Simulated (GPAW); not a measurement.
**Te K-edge XANES of zinc-blende (ZnTe)₁₋ₓ(CdTe)ₓ at x = 1**

Aim: the Te K edge in zinc-blende (ZnTe)₁₋ₓ(CdTe)ₓ at x = 1, one member of a composition series.

Program: GPAW 26.7.0. Level of theory: X-ray absorption from dipole matrix elements to empty bands, plane-wave PAW LDA. Results are calculated unless marked as measured.

## (1) Starting point

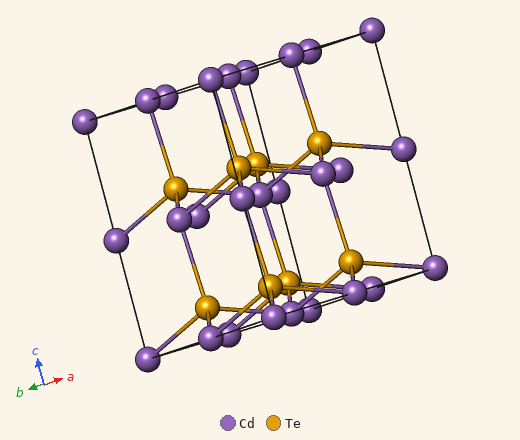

Start, viewed from a free direction; cadmium purple, tellurium orange. Bonds to atoms that aren't drawn are left out. Some periodic images of atoms are drawn too.

Structure file:

```cif
data_structure
_symmetry_space_group_name_H-M 'P 1'
_symmetry_Int_Tables_number 1
_cell_length_a 9.1655
_cell_length_b 9.1655
_cell_length_c 9.1655
_cell_angle_alpha 60.000
_cell_angle_beta 60.000
_cell_angle_gamma 60.000
_cell_volume 544.45
loop_
_atom_site_label
_atom_site_type_symbol
_atom_site_fract_x
_atom_site_fract_y
_atom_site_fract_z
_atom_site_occupancy
Cd1 Cd 0.00000 0.00000 0.00000 1
Te2 Te 0.12500 0.12500 0.12500 1
Cd3 Cd 0.00000 0.00000 0.50000 1
Te4 Te 0.12500 0.12500 0.62500 1
Cd5 Cd 0.00000 0.50000 0.00000 1
Te6 Te 0.12500 0.62500 0.12500 1
Cd7 Cd 0.00000 0.50000 0.50000 1
Te8 Te 0.12500 0.62500 0.62500 1
Cd9 Cd 0.50000 0.00000 0.00000 1
Te10 Te 0.62500 0.12500 0.12500 1
Cd11 Cd 0.50000 0.00000 0.50000 1
Te12 Te 0.62500 0.12500 0.62500 1
Cd13 Cd 0.50000 0.50000 0.00000 1
Te14 Te 0.62500 0.62500 0.12500 1
Cd15 Cd 0.50000 0.50000 0.50000 1
Te16 Te 0.62500 0.62500 0.62500 1
```

## (2) Ground state of the crystal

A plain self-consistent run shows whether there is a gap, which decides the set-up of the core-hole run.

Contents of scf.py:

```python
import numpy as np
from ase import Atoms
from ase.parallel import parprint, paropen
from gpaw import GPAW, PW, FermiDirac, Mixer, MixerDif, setup_paths
from gpaw.test import gen
setup_paths.insert(0, '.')
gen('Te', name='nch1s', xcname='LDA', corehole=(1, 0, 0), write_xml=True)
from gpaw.mpi import world
world.barrier()

atoms = Atoms('CdTeCdTeCdTeCdTeCdTeCdTeCdTeCdTe',
    cell=[[0, 6.481, 6.481],
     [6.481, 0, 6.481],
     [6.481, 6.481, 0]],
    scaled_positions=[[0, 0, 0],
     [0.125, 0.125, 0.125],
     [0, 0, 0.5],
     [0.125, 0.125, 0.625],
     [0, 0.5, 0],
     [0.125, 0.625, 0.125],
     [0, 0.5, 0.5],
     [0.125, 0.625, 0.625],
     [0.5, 0, 0],
     [0.625, 0.125, 0.125],
     [0.5, 0, 0.5],
     [0.625, 0.125, 0.625],
     [0.5, 0.5, 0],
     [0.625, 0.625, 0.125],
     [0.5, 0.5, 0.5],
     [0.625, 0.625, 0.625]],
    pbc=True)
atoms.calc = calc = GPAW(legacy_gpaw=True, mode=PW(400, force_complex_dtype=True), xc='LDA', setups={1: 'nch1s'},
    kpts={'size': (4, 4, 4), 'gamma': True}, occupations=FermiDirac(0.05),
    charge=0, mixer=Mixer(0.1, 5, 50), maxiter=150,
    convergence={'density': 0.0001, 'eigenstates': 1e-6}, txt='scf.txt')
energy = atoms.get_potential_energy() + calc.get_reference_energy()
ef = calc.get_fermi_level()
out = dict(energy=energy, fermi=ef, forces=atoms.get_forces().tolist())
parprint(f'all-electron energy {energy:.4f} eV, Fermi level {ef:.4f} eV')
ev = np.array([[calc.get_eigenvalues(k, s) for k in range(len(calc.get_ibz_k_points()))] for s in range(calc.get_number_of_spins())])
out['homo'], out['lumo'], out['counts'] = ev[ev < ef].max(), ev[ev > ef].min(), sorted(set((ev < ef).sum((0, 2)).tolist()))
out['filled'] = (ev[:, 0] < ef).sum(1).tolist()
import json
with paropen('out.json', 'w') as f:
    json.dump(out, f)
```

Launch:

```sh
$ OMP_NUM_THREADS=1 mpirun -n 4 gpaw python scf.py
```

Numbers of over 12 decimals in the logs are rounded to 6 here.

The program printed:

```text
Input parameters:
  convergence: {density: 0.0001,
                eigenstates: 1e-06}
  kpts: {gamma: True,
         size: (4, 4, 4)}
  maxiter: 150
  mixer: {backend: pulay,
          beta: 0.1,
          method: separate,
          nmaxold: 5,
          weight: 50}
  mode: {ecut: 400.0,
         force_complex_dtype: True,
         name: pw}
  occupations: {fixmagmom: False,
                name: fermi-dirac,
                width: 0.05}
  setups: {1: nch1s}

Initialize ...

[... PAW data sets ...]

Reference energy: -2693387.702361  # eV

Spin-paired calculation

[... convergence settings ...]
Symmetries present (total): 6
  [... symmetry matrices ...]

64 k-points: 4 x 4 x 4 Monkhorst-Pack grid + [1/8,1/8,1/8]
13 k-points in the irreducible part of the Brillouin zone
       k-points in crystal coordinates                weights
   0:     0.00000000    0.00000000    0.00000000          1/64
   1:     0.25000000    0.00000000   -0.25000000          6/64
   2:     0.25000000    0.00000000    0.00000000          6/64
   3:     0.25000000    0.25000000   -0.25000000          6/64
   4:     0.25000000    0.25000000    0.00000000          6/64
   5:     0.25000000    0.25000000    0.25000000          2/64
   6:     0.50000000    0.00000000    0.00000000          3/64
   7:     0.50000000    0.25000000   -0.25000000          6/64
   8:     0.50000000    0.25000000    0.00000000         12/64
   9:     0.50000000    0.25000000    0.25000000          6/64
          ...
  12:     0.50000000    0.50000000    0.50000000          1/64

Wave functions: Plane wave expansion
  Cutoff energy: 400.000 eV
  Number of coefficients (min, max): 9841, 9922
  Pulay-stress correction: 0.000000 eV/Ang^3 (de/decut=0.000000)
  Using FFTW library
  Wavefunction extrapolation:
    Improved wavefunction reuse through dual PAW basis

Occupation numbers: Fermi-Dirac:
  width: 0.0500  # eV

Eigensolver
   Davidson(niter=2)

Densities:
  Coarse grid: 45*45*45 grid
  Fine grid: 90*90*90 grid
  Total Charge: 0.000000

Density mixing:
  Method: separate
  Backend: pulay
  Linear mixing parameter: 0.1
  old densities: 5
  Width of damping distribution: 1.1
  Damping of long wavelength oscillations: 50

[... Hamiltonian set-up ...]
Number of atoms: 16
Number of atomic orbitals: 104
Number of bands in calculation: 91
Number of valence electrons: 144
Bands to converge: occupied

... initialized

Initializing position-dependent things.

Density initialized from atomic densities
Creating initial wave functions:
  91 bands from LCAO basis set

                                Te

                      Te
                           Cd
                 Cd     Te

              Te              Te
                   CTe
         Cd              Cd

               Cd     Te
            Te
                 Cd

       Cd

Atomic positions and initial magnetic moments

Positions:
   0 Cd     0.000000    0.000000    0.000000    ( 0.0000,  0.0000,  0.0000)
   1 Te     1.620250    1.620250    1.620250    ( 0.0000,  0.0000,  0.0000)
   2 Cd     3.240500    3.240500    0.000000    ( 0.0000,  0.0000,  0.0000)
   3 Te     4.860750    4.860750    1.620250    ( 0.0000,  0.0000,  0.0000)
   4 Cd     3.240500    0.000000    3.240500    ( 0.0000,  0.0000,  0.0000)
   5 Te     4.860750    1.620250    4.860750    ( 0.0000,  0.0000,  0.0000)
   6 Cd     6.481000    3.240500    3.240500    ( 0.0000,  0.0000,  0.0000)
[...]
13 Te     4.860750    4.860750    8.101250    ( 0.0000,  0.0000,  0.0000)
  14 Cd     6.481000    6.481000    6.481000    ( 0.0000,  0.0000,  0.0000)
  15 Te     8.101250    8.101250    8.101250    ( 0.0000,  0.0000,  0.0000)

Unit cell:
           periodic     x           y           z      points  spacing
  1. axis:    yes    0.000000    6.481000    6.481000    45     0.1663
  2. axis:    yes    6.481000    0.000000    6.481000    45     0.1663
  3. axis:    yes    6.481000    6.481000    0.000000    45     0.1663

  Lengths:   9.165518   9.165518   9.165518
  Angles:   60.000000  60.000000  60.000000

Effective grid spacing dv^(1/3) = 0.1815

iter:   1   -51.452183
iter:   2   -50.791724   -1.96  -1.29
iter:   3   -49.747020   -1.49  -1.36
iter:   4   -49.726418   -3.40  -1.65
iter:   5   -49.947597   -2.19  -1.68
iter:   6   -49.659335   -2.43  -2.04
iter:   7   -49.657000   -3.10  -2.81
iter:   8   -49.654056c  -4.77  -2.93
iter:   9   -49.653781c  -4.65  -3.35
iter:  10   -49.653902c  -4.95  -3.50
iter:  11   -49.653841c  -6.63c -3.57
iter:  12   -49.653684c  -5.33  -3.78
iter:  13   -49.653682c  -7.50c -4.77c

Converged after 13 iterations.

Dipole moment: (-36.135281, -36.135281, -36.135281) |e|*Ang

Energy contributions relative to reference atoms: (reference = -2693387.702361)

Kinetic:       +122.962094
Potential:     -114.054809
External:        +0.000000
XC:             -61.078005
Entropy (-ST):   -0.000257
Local:           +2.517166
SIC:             +0.000000
--------------------------
Free energy:    -49.653811
Extrapolated:   -49.653682

Showing only first 2 kpts
 Kpt  Band  Eigenvalues  Occupancy
  0    70      3.42119    1.99403
  0    71      3.42119    1.99403
  0    72      3.92987    0.02518
  0    73      5.05707    0.00000

  1    70      2.62461    2.00000
  1    71      3.22819    1.99987
  1    72      5.53185    0.00000
  1    73      5.84257    0.00000

Fermi level: 3.71176

Gap: 0.509 eV
Transition (v -> c):
  (s=0, k=0, n=71, [0.00, 0.00, 0.00]) -> (s=0, k=0, n=72, [0.00, 0.00, 0.00])
No difference between direct/indirect transitions

Forces in eV/Ang:
  0 Cd    0.00001    0.00001    0.00001
  1 Te   -0.00012   -0.00012   -0.00012
  2 Cd   -0.00001   -0.00001    0.00004
  3 Te    0.00012    0.00012   -0.00012
  4 Cd   -0.00001    0.00004   -0.00001
  5 Te    0.00012   -0.00012    0.00012
  6 Cd   -0.00001   -0.00001   -0.00001
[...]
13 Te    0.00018    0.00018   -0.00017
 14 Cd    0.00002    0.00002    0.00002
 15 Te   -0.00017   -0.00017   -0.00017
Scalar-relativistic atomic LDA calculation for Te (Tellurium, Z=52)
Core hole in 1s state (1s occupation: 2.0)
750 radial gridpoints.
|------------------------------------------------|
|------------------------------------------------|
[... the atom generator's iteration count ...]

Energy contributions:
-------------------------
Kinetic:    +7100.534129
XC:          -169.800295
Potential: -13716.036721
-------------------------
Total:      -6785.302887

state      eigenvalue         ekin         rmax
-----------------------------------------------
1s^2.0 : -1159.499364  1477.979927        0.018
2s^2.0 :  -177.914127   308.802860        0.102
2p^6.0 :  -159.964965   291.747787        0.081
3s^2.0 :   -35.388430    89.168305        0.293
3p^6.0 :   -29.529919    82.706717        0.286
3d^10.0:   -20.591878    75.475207        0.238
4s^2.0 :    -6.020315    25.005627        0.701
4p^6.0 :    -4.197418    21.412968        0.737
4d^10.0:    -1.532718    15.146638        0.811
5s^2.0 :    -0.563619     3.926703        1.785
5p^4.0 :    -0.224650     2.336002        2.157
-----------------------------------------------
(units: Bohr and Hartree)

Generating PAW setup
Kinetic energy of the core from tauc = 7301.608833
Cutoffs:
rc(s)=2.230
rc(p)=2.260
rc(d)=2.340
rc(vbar)=2.160
rc(comp)=2.160
rc(nct)=2.340

Kinetic energy of the core states: 7083.336716
Charge: 0.0
Core electrons: 46.0
Valence electrons: 6.0
Pseudo-core charge: 1.904437
Shape function alpha=2.143
Pseudo-electron charge 8.604208
state    eigenvalue         norm
--------------------------------
5s(2) :    -0.563619     1.261507
*s    :     0.436381
5p(4) :    -0.224650     1.044190
*p    :     0.775350
*d    :     0.000000
--------------------------------

Diagonalizing with gridspacing h=0.050

state   all-electron     PAW
-------------------------------
5s:      -0.563619    -0.566817
5p:      -0.224650    -0.225887
*d:                    0.033165
*f:                    0.071329
-------------------------------
all-electron energy -2693437.3560 eV, Fermi level 3.7118 eV
```

The job ended after 1.9 min (4 MPI ranks of Arm Neoverse V2, shared host; peak memory 0.43 GiB).

The mesh shows a gap of 0.51 eV. The excited electron is kept all the same, so that all members of the series, with or without a gap, are treated alike.

## (3) Cell without a hole, the energy reference

The photon energy needs a difference of total energies, so the cell and mesh of the coming hole run are first run without a hole.

scf.py, as its differences from that of step 2:

```diff
@@ -32,3 +32,3 @@
 atoms.calc = calc = GPAW(legacy_gpaw=True, mode=PW(400, force_complex_dtype=True), xc='LDA', setups={1: 'nch1s'},
-    kpts={'size': (4, 4, 4), 'gamma': True}, occupations=FermiDirac(0.05),
+    kpts={'size': (3, 3, 3), 'gamma': True}, occupations=FermiDirac(0.02),
     charge=0, mixer=Mixer(0.1, 5, 50), maxiter=150,
```

The program printed:

```text
Input parameters:
  convergence: {density: 0.0001,
                eigenstates: 1e-06}
  kpts: {gamma: True,
         size: (3, 3, 3)}
  maxiter: 150
  mixer: {backend: pulay,
          beta: 0.1,
          method: separate,
          nmaxold: 5,
          weight: 50}
  mode: {ecut: 400.0,
         force_complex_dtype: True,
         name: pw}
  occupations: {fixmagmom: False,
                name: fermi-dirac,
[...]
5s(2) :    -0.563619     1.261507
*s    :     0.436381
5p(4) :    -0.224650     1.044190
*p    :     0.775350
*d    :     0.000000
--------------------------------

Diagonalizing with gridspacing h=0.050

state   all-electron     PAW
-------------------------------
5s:      -0.563619    -0.566817
5p:      -0.224650    -0.225887
*d:                    0.033165
*f:                    0.071329
-------------------------------
all-electron energy -2693437.3069 eV, Fermi level 3.6890 eV
[key lines of the parts left out:]
Converged after 13 iterations.
Dipole moment: (-36.113298, -36.113298, -36.113298) |e|*Ang
Free energy:    -49.604502
Fermi level: 3.68901
```

Run time: 49 s. Hardware: 4 MPI ranks; peak memory 0.32 GiB.

Reference energy: -2693437.307 eV with the cores included.

[end of part 1 of 2]

[Banner, clock and machine lines of the logs are left out without a mark of their own.]

[Logs are printed without paths, hosts, clocks, repeated set-up lines and the standing remarks that a program may print on its own settings, such as how far it seeks lower states.]

[Hosts, paths, dates, database ids (printed as entryN), source tags and the programs' standing remarks are cut or masked in the printed files.]

[Lists of maxima count a maximum above −3 eV only where it reaches 4 % of the highest in the window and stands out from its surroundings by 2 % of it (1.5 % where it reaches 55 %); shoulders and weaker maxima are passed over, and of the rest the first, up to two pre-edge ones and the few strongest are named.]
